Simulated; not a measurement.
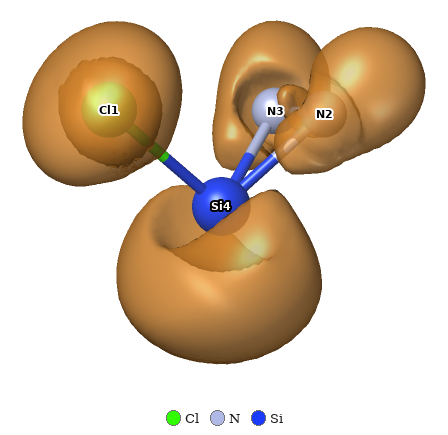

*ClN$_{2}$Si (SMILES Cl[Si]1=N[N-]1) (charge −1). Isosurface of the ELF at 0.8 (orange), seen at a tilt. Only the valence region is drawn (cores and ρ < 0.01 e/Å³ removed).*

Geometry: B3LYP-D3(BJ)/def2-SVPD.

Computed with an electronic-structure code, isolated molecule in a Gaussian basis; Kohn-Sham density functional theory, functional PBE0.

Input file:

```
crystal:
  periodic: [false, false, false]
  atoms:
    - {symbol: Cl, position_ang: [-0.429777, 1.557235, 0.557126]}
    - {symbol: N, position_ang: [0.471938, -1.503616, 0.149664]}
    - {symbol: "N", position_ang: [0.713230, -1.039192, -0.957707]}
    - {symbol: Si, position_ang: [-1.030861, -0.462017, -0.418282]}
basis:
  gaussian:
    orbitals: def2-TZVPD
total_charge: -1
magnetization:
  spin_polarized: false
hamiltonian:
  xc: pbe0
output: {forces: true, orbitals: {seedname: orbitals}}
```

Launched as:

```sh
dft run input.yaml --threads 1 --pin off --max-ram 2610MiB --events-out events.jsonl --progress --plain --runs-dir runs
```

> Describe the localisation domains.

The ELF exceeds this value in one region between bonded N–N atoms (shared pairs), two lobes on N, pointing away from the bonds (lone pairs), one lobe on Si, pointing away from the bonds (lone pairs) and one region wrapped around Cl (its lone pairs, merged into a ring or cap).

Values along some short contacts:
N–N (1.22 Å): the ELF peaks at about 0.85 between the atoms: a multiple bond. Si–N (1.91 Å): the ELF peaks at about 0.80 in the valence shell of N, 0.6 Å from its nucleus, and is about 0.55 at the midpoint.

Time and hardware: the run behind this (4 atoms in its input) took 5.7 s of wall time on one thread of Arm Neoverse V1. The host was shared, so the time is rough. The program was a development build.
